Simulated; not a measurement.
# 1T-ZrS2 bilayer (AB) in a perpendicular field, part 3 of 4

What dipole does a perpendicular field induce in the 1T-ZrS2 bilayer (AB), and does the gap follow? A positive field points along +c.

Plane-wave DFT, PBEsol-D3(BJ), built-in PAW (the session's first sound run).

So far, gap along the path (eV): step 3 (atoms held, field 0) 0.706; step 4 (field 0.1 V/Å) 0.688; step 5 (field -0.1 V/Å) 0.688; step 6 (field 0.5 V/Å) 0.463; step 7 (field -0.3 V/Å) 0.590.

### 8. Response, atoms held

This step: plane-wave DFT, PBEsol-D3(BJ), built-in PAW; response to a field along the normal, atoms held.

The dipoles give the slope, and the difference of two potentials shows where the field is screened.

This step gave:

* equivalent conductor thickness p/(ε₀AE): 9.650 Å
* distance between the outer atoms: 8.625 Å

Table of dipole of the cell by applied field:

```csv
applied field (V/Å),dipole of the cell (e·Å)
-0.300,-0.179
-0.100,-0.0598
0.000,-3.3e-7
0.100,0.0598
0.500,0.300
```

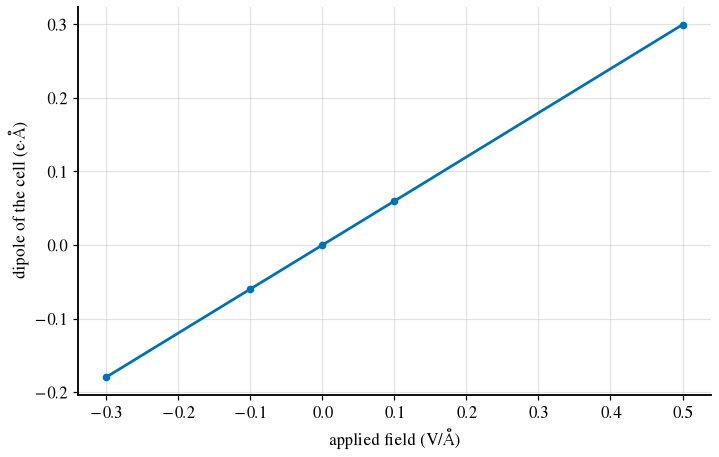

Dipole of the cell, plotted against applied field.

Local field over the applied field, running mean. From the potentials at -0.1 and 0.1 V/Å; running mean over 2.5 Å. Table of local field over applied field by z:

```csv
z (Å),local field over applied field
6,0.978
8,0.510
10,0.0609
12,0.147
14,0.233
16,0.0516
18,0.292
20,0.919
22,0.999
```

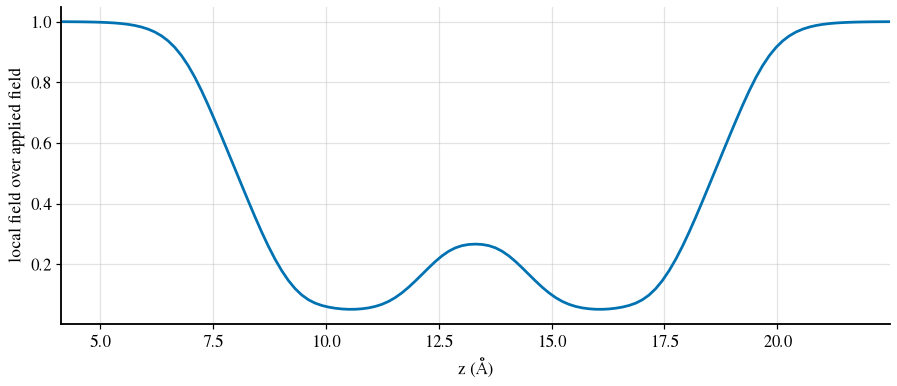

Local field over applied field, plotted against z.

The induced electron density oscillates, so the rows of the table below give means over windows of 1 Å about each position, cut where the curve ends. Its maxima inside the range that stand out by 2 % of the span (Å: e/Å³ per V/Å): 8.1: 0.00386, 10.9: 5.2e-4, 14.1: 0.00240, 16.6: 5.5e-4. Its minima: 10.1: -5.5e-4, 12.6: -0.00240, 15.7: -5.2e-4, 18.5: -0.00386.

Electrons, planar mean, per unit field. The induced electron density by z; means over each step:

```csv
z (Å),induced electron density (e/Å³ per V/Å)
5,1.1e-5
6,1.1e-4
7,9.8e-4
8,0.00325
9,9.7e-4
10,-2.4e-4
11,2.4e-4
12,-8.7e-4
13,-0.00123
14,0.00185
15,2.3e-4
16,-1.3e-4
17,-3.0e-5
18,-0.00206
19,-0.00257
20,-4.6e-4
21,-4.8e-5
22,-4.3e-6
```

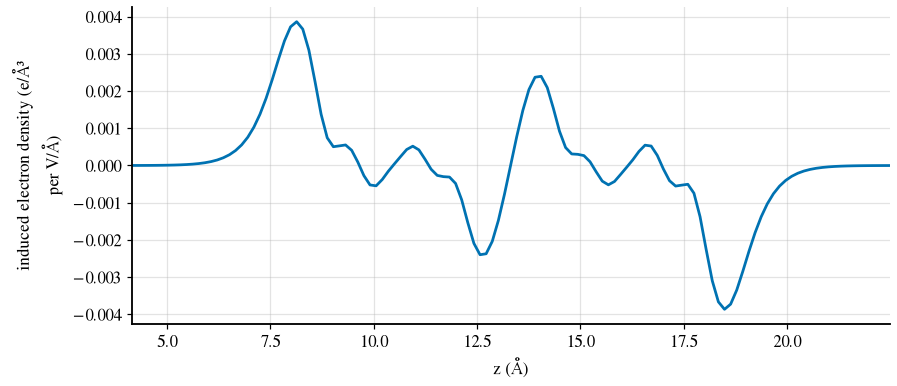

Induced electron density against z.

The smaller of the gaps on the path and on the k-mesh, counted as 0 under 0.03 eV. Table of gap by applied field:

```csv
applied field (V/Å),gap (eV)
-0.300,0.590
-0.100,0.688
0.000,0.706
0.100,0.688
0.500,0.463
```

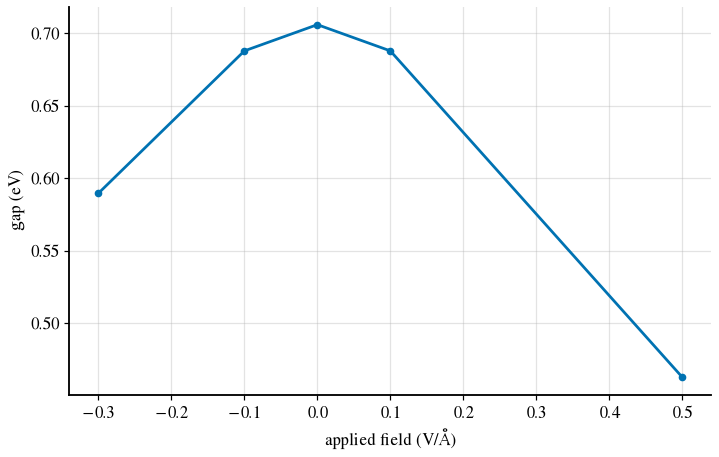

Gap against applied field.

By hand: between -0.1 and 0.1 V/Å the dipole changes by 0.1196 e·Å, a slope of 0.5980 e·Å²/V. A perfect conductor of thickness t has p = ε₀AEt, so t = 180.95 × 0.5980 / 11.213 = 9.65 Å (e/ε₀ = 180.95 V·Å, A in Å²).

The induced dipole is that of a conductor 9.65 Å thick.

### 9. Field on, atoms free, field 0.1 V/Å

This step: plane-wave DFT, PBEsol-D3(BJ), built-in PAW.

Now the atoms may follow the field. A weak field makes forces of meV/Å to tens of meV/Å, so the force tolerance is set well below the usual one.

input.yaml reads:

```yaml
crystal:
  lattice:
    - [3.5982807871, 0.0, 0.0]
    - [-1.7991403936, 3.1162025716, 0.0]
    - [0.0, 0.0, 26.6253495419]
  atoms:
    - { symbol: S, position: [0.6666666667, 0.3333333333, 0.3380237313] }
    - { symbol: Zr, position: [0.0, 0.0, 0.3928415696] }
    - { symbol: S, position: [0.3333333333, 0.6666666667, 0.4475208653] }
    - { symbol: S, position: [0.0, 0.0, 0.5524791347] }
    - { symbol: Zr, position: [0.3333333333, 0.6666666667, 0.6071584304] }
    - { symbol: S, position: [0.6666666667, 0.3333333333, 0.6619762687] }
kpoints:
  mp_grid: { grid: [12, 12, 1] }
hamiltonian:
  xc: pbesol
  dispersion: d3bj
scf:
  occupations: { method: fermi_dirac, width: 0.05 }
  convergence: { dr2_threshold: 1.0e-10 }
efield:
  axis: 3
  dipole_correction: true
  ramp_position: 0.97
  ramp_width: 0.06
  amplitude: 0.1
relax:
  f_tol: 0.001
  max_steps: 60
output:
  write_potential: true
  write_density: true
  volumetric_format: npy
```

On the command line:

```
> dft run input.yaml --threads 4 --pin off --max-ram 6144MiB --backend cpu --events-out ev --progress --plain --runs-dir out
```

Numbers of over 12 decimals in the logs are rounded to 6 here.

Log:

```text
[...]
Crystal: 6 atoms, lattice volume = 298.549 Å³
Basis set: ecut = 420 eV, 5777 PW (Γ), exchange–correlation on 50×50×360 points (8 copies of the dense FFT grid, shifted against one another)
Bands: 30, of which v1, the nominal top of the filled ones, is band 24 counted from 1 (23 counted from 0)
Symmetry: 6 space group operations
k-points: 19 of 144 (time reversal used)
[...]
SCF iter   1: F=—  HF=-11809.342678 eV  |F-HF|=—  |Δ(HF+E_count)|=         —  Δρ=3.22e-2  dr2=4.72e0  ethr=3.10e-3  p=0.066 e·Å  D=4.03e-2 V/Å  ΔV_dip=-1.07 eV  dr2_dipole=5.82e-4  V_vac-E_F(+/−)=8.06/6.71 eV  ⟨swp⟩=7.4  Hψ=2900  notcnv=0
[...]
SCF iter  17: F=-11807.811449 eV  HF=-11807.811449 eV  |F-HF|=3.09e-11  |Δ(HF+E_count)|=  3.27e-11  Δρ=9.96e-8  dr2=7.16e-11  ethr=1.00e-12  p=0.060 e·Å  D=3.62e-2 V/Å  ΔV_dip=-0.97 eV  dr2_dipole=6.30e-12  V_vac-E_F(+/−)=6.65/5.19 eV  ⟨swp⟩=5.8  Hψ=3116  notcnv=0
SCF 1 converged in 17 iterations: F = -11807.811449 eV  dr2 = 7.16e-11
[...]
relax step   1: F+E_penalty+E_count = -11807.81144861 eV  Δ(F+E_penalty+E_count) = +0.000e0 eV  max|allowed force component| = 3.734e-2 eV/Å  Δτ_max = 0.0000 Å  (17 SCF iters, accepted)
[...]
SCF iter  10: F=-11807.811516 eV  HF=-11807.811516 eV  |F-HF|=6.00e-11  |Δ(HF+E_count)|=  4.18e-11  Δρ=1.64e-7  dr2=8.79e-11  ethr=1.00e-12  p=0.062 e·Å  D=3.77e-2 V/Å  ΔV_dip=-1.00 eV  dr2_dipole=3.87e-12  V_vac-E_F(+/−)=6.63/5.21 eV  ⟨swp⟩=6.0  Hψ=3489  notcnv=0
SCF 2 converged in 10 iterations: F = -11807.811516 eV  dr2 = 8.79e-11
relax step   2: F+E_penalty+E_count = -11807.81151630 eV  Δ(F+E_penalty+E_count) = -6.769e-5 eV  max|allowed force component| = 1.590e-2 eV/Å  Δτ_max = 0.0027 Å  (10 SCF iters, accepted)
SCF iter   1: F=—  HF=-11807.811513 eV  |F-HF|=—  |Δ(HF+E_count)|=         —  Δρ=3.87e-5  dr2=2.05e-5  ethr=4.88e-7  p=0.062 e·Å  D=3.77e-2 V/Å  ΔV_dip=-1.00 eV  dr2_dipole=1.05e-5  V_vac-E_F(+/−)=6.63/5.21 eV  ⟨swp⟩=2.2  Hψ=1070  notcnv=0  defer=13
[...]
SCF iter   9: F=-11807.811533 eV  HF=-11807.811533 eV  |F-HF|=3.64e-12  |Δ(HF+E_count)|=    0.00e0  Δρ=1.72e-7  dr2=6.27e-11  ethr=1.00e-12  p=0.061 e·Å  D=3.73e-2 V/Å  ΔV_dip=-0.99 eV  dr2_dipole=2.03e-14  V_vac-E_F(+/−)=6.63/5.21 eV  ⟨swp⟩=6.0  Hψ=3358  notcnv=0
SCF 3 converged in 9 iterations: F = -11807.811533 eV  dr2 = 6.27e-11
relax step   3: F+E_penalty+E_count = -11807.81153256 eV  Δ(F+E_penalty+E_count) = -1.625e-5 eV  max|allowed force component| = 6.421e-4 eV/Å  Δτ_max = 0.0009 Å  (9 SCF iters, accepted)
[...]
the band table was solved once a step of the walk had ended and its energy, with any forces and stress, was formed, with the checks that follow a solve (2937 applications of the Hamiltonian). They found nothing against the state; the energy, forces and stress were not computed again (output.eigenvalues in the input reference)
SCF converged after 9 iterations
Free energy (F): -11807.811533 eV
[...]
Internal energy: -11807.811494 eV  (E = F + TS)
E sigma→0 (E₀):  -11807.811513 eV
Entropy (-TS):   -0.000039 eV (-0.007 meV/atom)
Fermi energy:    0.086397 eV
Dipole field:    D = 0.037251 V/Å  (p = 0.061459 e·Å, saw-weighted, corrected)
Work function:   not extracted (applied field tilts the vacuum); planar V_es + V_field profile in the machine report
[...]
--- Forces (eV/Å), atoms counted from 1 ---
  atom   1  S      0.00000000     0.00000000    -0.00049547
  atom   2  Zr     0.00000000     0.00000000    -0.00004248
  atom   3  S      0.00000000    -0.00000000     0.00064320
  atom   4  S      0.00000000     0.00000000    -0.00022649
  atom   5  Zr    -0.00000000     0.00000000    -0.00012794
  atom   6  S      0.00000000     0.00000000     0.00025584
  max |Σ_I F_I| component: 6.66e-6 eV/Å
--- Band table (eV; the first three rows and the last of 19) ---
  k-point 0: bands = [... 20 lower, -0.3777, -0.3777, -0.2417, -0.2417, 1.2849, 1.2849, 1.3587, 1.3587, ... 2 higher]
  k-point 1: bands = [... 20 lower, -0.7502, -0.6066, -0.5300, -0.4631, 1.3445, 1.4395, 1.5503, 1.6391, ... 2 higher]
  k-point 2: bands = [... 20 lower, -1.0456, -1.0020, -0.8498, -0.4921, 1.2112, 1.3897, 2.0609, 2.1641, ... 2 higher]
  k-point 18: bands = [... 20 lower, -2.3040, -2.2131, -1.7169, -1.6906, 2.1075, 2.1756, 2.7319, 2.8505, ... 2 higher]
--- Relaxed structure (3 steps of the walk, 3 accepted, 0 SCFs on fresh bases) ---
  F+E_penalty+E_count = -11807.81153256 eV   max|allowed force component| = 6.421e-4 eV/Å
  atoms:
    - { symbol: S, position: [0.666667, 0.333333, 0.337973] }
    - { symbol: Zr, position: [0, 0, 0.392883] }
    - { symbol: S, position: [0.333333, 0.666667, 0.447489] }
    - { symbol: S, position: [0, 0, 0.552459] }
    - { symbol: Zr, position: [0.333333, 0.666667, 0.607228] }
    - { symbol: S, position: [0.666667, 0.333333, 0.661968] }
```

Run time: 24 s. Hardware: 4 threads of Arm Neoverse N1, shared host; peak memory 0.6 GiB; 93 s of CPU time.

Hardly anything moved in the relaxation; the energy changed by under 0.2 meV an atom.

This step gave:

* dipole along the normal: 0.06146 e·Å

The relaxation took 3 steps and lowered the energy by 8.4e-5 eV; the largest force on the free atoms ends at 6.4e-4 eV/Å.

The dipole is 0.0615 e·Å, and the gap on the mesh 0.692 eV.

### 10. Field on, atoms free, field -0.1 V/Å

The opposite sign, again from the field-free geometry; the difference of the two cancels what relaxes without a field.

input.yaml: that of step 9 with these lines changed.

```diff
@@ -25,3 +25,3 @@
   ramp_width: 0.06
-  amplitude: 0.1
+  amplitude: -0.1
 relax:
```

Log:

```text
[...]
Crystal: 6 atoms, lattice volume = 298.549 Å³
Basis set: ecut = 420 eV, 5777 PW (Γ), exchange–correlation on 50×50×360 points (8 copies of the dense FFT grid, shifted against one another)
Bands: 30, of which v1, the nominal top of the filled ones, is band 24 counted from 1 (23 counted from 0)
Symmetry: 6 space group operations
k-points: 19 of 144 (time reversal used)
[...]
F+E_penalty+E_count = -11807.81153256 eV   max|allowed force component| = 6.132e-4 eV/Å
  atoms:
    - { symbol: S, position: [0.666667, 0.333333, 0.338032] }
    - { symbol: Zr, position: [0, 0, 0.392773] }
    - { symbol: S, position: [0.333333, 0.666667, 0.447542] }
    - { symbol: S, position: [0, 0, 0.552511] }
    - { symbol: Zr, position: [0.333333, 0.666667, 0.607116] }
    - { symbol: S, position: [0.666667, 0.333333, 0.662027] }
[key lines of the parts left out:]
SCF converged after 9 iterations
Free energy (F): -11807.811533 eV
Fermi energy:    0.086393 eV
Dipole field:    D = -0.037251 V/Å  (p = -0.061459 e·Å, saw-weighted, corrected)
```

Run time: 24 s. Hardware: 4 threads; peak memory 0.59 GiB; 92 s of CPU time.

Hardly anything moved in the relaxation; the energy changed by under 0.2 meV an atom.

Numbers from this step:

```
dipole along the normal : -0.06146 e·Å
```

The relaxation took 3 steps and lowered the energy by 8.4e-5 eV; the largest force on the free atoms ends at 6.1e-4 eV/Å.

The dipole is -0.0615 e·Å, and the gap on the mesh 0.692 eV.

### 11. Response, atoms relaxed

This step: plane-wave DFT, PBEsol-D3(BJ), built-in PAW; response to a field along the normal, atoms relaxed.

The same analysis on the two relaxed runs holds the ionic part too; their mesh is coarser, so small differences from the held value can come from that.

This step gave:

```yaml
equivalent_conductor_thickness_p_eps_0ae: 9.918 Å
distance_between_the_outer_atoms: 8.626 Å
```

The dipole of the cell by applied field:

| applied field (V/Å) | dipole of the cell (e·Å) |
| --- | --- |
| -0.1000 | -0.0615 |
| 0.1000 | 0.0615 |

Local field over the applied field, running mean. From the potentials at -0.1 and 0.1 V/Å; running mean over 2.5 Å. Local field over applied field against z:

```
z (Å)  local field over applied field
    5                           0.998
    6                           0.977
    7                           0.809
    8                           0.558
    9                           0.234
   10                          -0.103
   11                          -0.108
   12                           0.217
   13                           0.276
   14                           0.310
   15                          0.0591
   16                         -0.0965
   17                         -0.0337
   18                           0.415
   19                           0.651
   20                           0.909
   21                           0.990
   22                           0.999
```

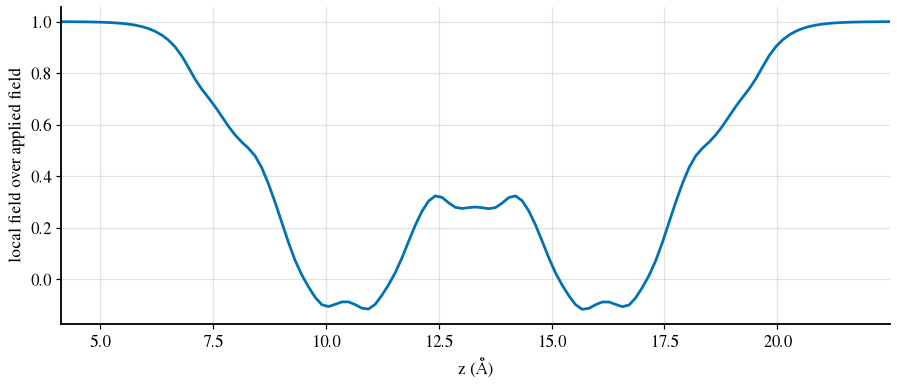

Local field over applied field, plotted against z.

The induced electron density oscillates, so the rows of the table below give means over windows of 2.66 Å about each position, cut where the curve ends. Its maxima inside the range that stand out by 2 % of the span (Å: e/Å³ per V/Å): 8.3: 0.00653, 10.9: 0.0179, 14.1: 0.00475, 16.7: 0.0189. Its minima: 9.9: -0.0188, 12.6: -0.00483, 15.7: -0.0180, 18.3: -0.00645.

Electrons, planar mean, per unit field. The induced electron density by z; means over each step:

```
z (Å)  induced electron density (e/Å³ per V/Å)
 5.47                                   9.8e-5
 8.13                                  0.00210
10.79                                   3.9e-4
13.45                                  -7.1e-5
16.11                                   1.7e-5
18.77                                 -0.00249
21.43                                  -5.7e-5
```

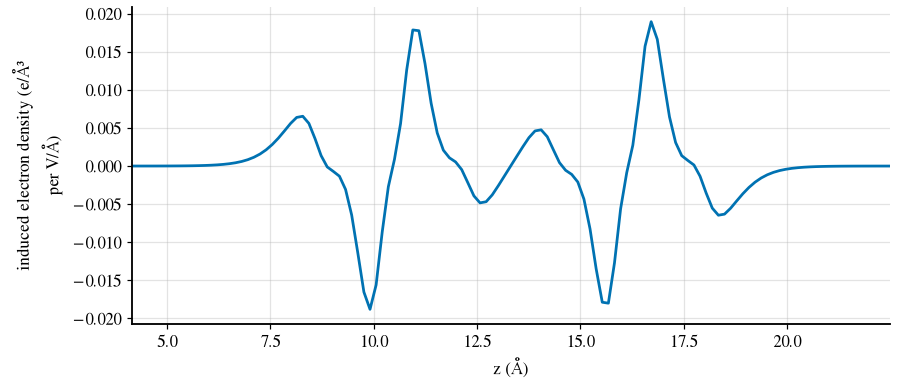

Induced electron density, plotted against z.

The induced dipole is that of a conductor 9.92 Å thick.

### 12. Same geometry, cutoff 420 eV, functional LDA

This step: plane-wave DFT, LDA, built-in PAW.

The geometry is kept and the functional is LDA; other changes against the main runs: SCF threshold 1.0e-10 → 1.0e-09 eV, k-mesh 18×18×1 → 6×6×1 and no dispersion term, which doesn't act on the electrons.

input.yaml: that of step 10 with these lines changed.

```diff
@@ -13,9 +13,8 @@
 kpoints:
-  mp_grid: { grid: [12, 12, 1] }
+  mp_grid: { grid: [6, 6, 1] }
 hamiltonian:
-  xc: pbesol
-  dispersion: d3bj
+  xc: lda
 scf:
   occupations: { method: fermi_dirac, width: 0.05 }
-  convergence: { dr2_threshold: 1.0e-10 }
+  convergence: { dr2_threshold: 1.0e-09 }
 efield:
@@ -25,6 +24,3 @@
   ramp_width: 0.06
-  amplitude: -0.1
-relax:
-  f_tol: 0.001
-  max_steps: 60
+  amplitude: 0.1
 output:
```

Log:

```text
[...]
Crystal: 6 atoms, lattice volume = 298.549 Å³
Basis set: ecut = 420 eV, 5777 PW (Γ)
Bands: 30, of which v1, the nominal top of the filled ones, is band 24 counted from 1 (23 counted from 0)
Symmetry: 6 space group operations
k-points: 7 of 36 (time reversal used)
[...]
SCF iter   1: F=—  HF=-11644.006229 eV  |F-HF|=—  |Δ(HF+E_count)|=         —  Δρ=3.28e-2  dr2=4.94e0  ethr=3.10e-3  p=0.066 e·Å  D=4.03e-2 V/Å  ΔV_dip=-1.07 eV  dr2_dipole=6.36e-4  V_vac-E_F(+/−)=8.22/6.87 eV  ⟨swp⟩=7.4  Hψ=1076  notcnv=0
[...]
SCF iter  13: F=-11642.328991 eV  HF=-11642.328991 eV  |F-HF|=6.40e-10  |Δ(HF+E_count)|=  4.75e-10  Δρ=2.83e-7  dr2=7.37e-10  ethr=2.08e-12  p=0.060 e·Å  D=3.64e-2 V/Å  ΔV_dip=-0.97 eV  dr2_dipole=1.02e-11  V_vac-E_F(+/−)=6.82/5.37 eV  ⟨swp⟩=7.0  Hψ=617  notcnv=0
SCF 1 converged in 13 iterations: F = -11642.328991 eV  dr2 = 7.37e-10
[...]
SCF converged after 13 iterations
Free energy (F): -11642.328991 eV
[...]
Internal energy: -11642.328809 eV  (E = F + TS)
E sigma→0 (E₀):  -11642.328900 eV
Entropy (-TS):   -0.000182 eV (-0.030 meV/atom)
Fermi energy:    -0.072363 eV
Dipole field:    D = 0.036451 V/Å  (p = 0.060140 e·Å, saw-weighted, corrected)
Work function:   not extracted (applied field tilts the vacuum); planar V_es + V_field profile in the machine report
[...]
--- Band table (eV; the first three rows and the last of 7) ---
  k-point 0: bands = [... 20 lower, -0.5245, -0.5245, -0.3825, -0.3825, 1.0743, 1.0743, 1.1570, 1.1570, ... 2 higher]
  k-point 1: bands = [... 20 lower, -1.2029, -1.1573, -0.9997, -0.6407, 1.0085, 1.1920, 1.8558, 1.9662, ... 2 higher]
  k-point 2: bands = [... 20 lower, -1.5410, -1.4683, -1.3565, -1.2583, 0.4770, 0.8378, 2.6519, 2.7602, ... 2 higher]
  k-point 6: bands = [... 20 lower, -2.4524, -2.3470, -1.8614, -1.8328, 1.8913, 1.9680, 2.5246, 2.6388, ... 2 higher]
```

Wall time 4.2 s (4 threads); peak memory 0.51 GiB; 15 s of CPU time.

Numbers from this step:

| Item | Value |
| --- | --- |
| energy at zero smearing | -11642.3289 eV |
| dipole along the normal | 0.06014 e·Å |

The dipole is 0.0601 e·Å.

### 13. Same geometry, cutoff 420 eV, functional LDA (run 2)

The same run in the opposite field.

input.yaml: that of step 12 with these lines changed.

```diff
@@ -24,3 +24,3 @@
   ramp_width: 0.06
-  amplitude: 0.1
+  amplitude: -0.1
 output:
```

Log:

```text
[...]
Crystal: 6 atoms, lattice volume = 298.549 Å³
Basis set: ecut = 420 eV, 5777 PW (Γ)
Bands: 30, of which v1, the nominal top of the filled ones, is band 24 counted from 1 (23 counted from 0)
Symmetry: 6 space group operations
k-points: 7 of 36 (time reversal used)
[...]
k-point 0: bands = [... 20 lower, -0.5245, -0.5245, -0.3825, -0.3825, 1.0743, 1.0743, 1.1570, 1.1570, ... 2 higher]
  k-point 1: bands = [... 20 lower, -1.2029, -1.1573, -0.9997, -0.6407, 1.0085, 1.1920, 1.8558, 1.9662, ... 2 higher]
  k-point 2: bands = [... 20 lower, -1.5410, -1.4683, -1.3565, -1.2583, 0.4770, 0.8378, 2.6519, 2.7602, ... 2 higher]
  k-point 6: bands = [... 20 lower, -2.4524, -2.3470, -1.8614, -1.8328, 1.8913, 1.9680, 2.5245, 2.6388, ... 2 higher]
[key lines of the parts left out:]
SCF converged after 13 iterations
Free energy (F): -11642.328991 eV
Fermi energy:    -0.072366 eV
Dipole field:    D = -0.036453 V/Å  (p = -0.060144 e·Å, saw-weighted, corrected)
```

Elapsed: 4.2 s, on 4 threads; peak memory 0.51 GiB.

The dipole is -0.0601 e·Å.

### 14. Response at this level

This step: plane-wave DFT, LDA, built-in PAW; response to a field along the normal, atoms held.

The two signs of the field give the slope at this level.

This step gave:

```yaml
equivalent_conductor_thickness_p_eps_0ae: 9.706 Å
distance_between_the_outer_atoms: 8.625 Å
```

The induced dipole is that of a conductor 9.71 Å thick.

(Continued in part 4 of 4.)

[Logs are printed without paths, hosts, clocks, repeated set-up lines and the standing remarks that a program may print on its own settings, such as how far it seeks lower states.]

[Hosts, paths, dates, database ids (printed as entryN), source tags and the programs' standing remarks are cut or masked in the printed files.]

[Maps of the electrostatic potential energy from the program leave out the sawtooth potential of an applied field or a dipole correction, so their vacuum need not be flat; planar profiles and work functions include it.]
